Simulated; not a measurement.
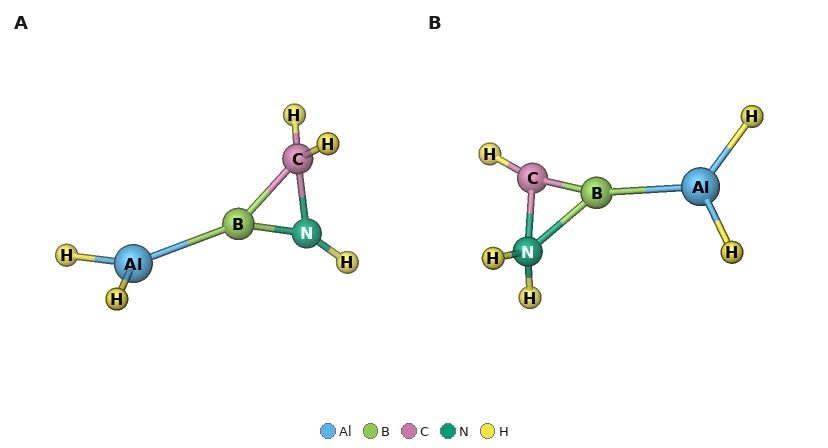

2 stationary structures of one formula. Geometries: PBE0-D4/def2-TZVP. Electronic energies: RHF-CCSD(T) (frozen core)/def2-TZVPP, without zero-point energy. No frequency run is at hand to confirm each as a minimum. Each is one conformer, not always the lowest.

### Rank them by energy, lowest first.

A is lowest; B lies 0.973 eV above it.

Give E(B) − E(A) in eV at these levels too: PBE-D4/def2-TZVPP; ωB97M-V/def2-TZVPP; RHF-CCSD(T) (frozen core)/def2-TZVPP; PBE0-D4/def2-TZVPP; B3LYP-D4/def2-TZVPP; PBE0-D4/def2-TZVP; r2SCAN-D4/def2-TZVPP.

```csv
level,E(B) − E(A) (eV)
PBE-D4/def2-TZVPP,+0.976
ωB97M-V/def2-TZVPP,+1.020
RHF-CCSD(T) (frozen core)/def2-TZVPP,+0.973
PBE0-D4/def2-TZVPP,+1.030
B3LYP-D4/def2-TZVPP,+1.022
PBE0-D4/def2-TZVP,+1.043
r2SCAN-D4/def2-TZVPP,+1.012
```

Time and hardware: 14 timed runs behind this (inputs of 9 atoms) needed 3.4 to 88 s of wall time each (median 5.8 s), on 2 threads of Intel Xeon Platinum 8259CL. The hosts were shared, so the times are rough. The program was a development build.
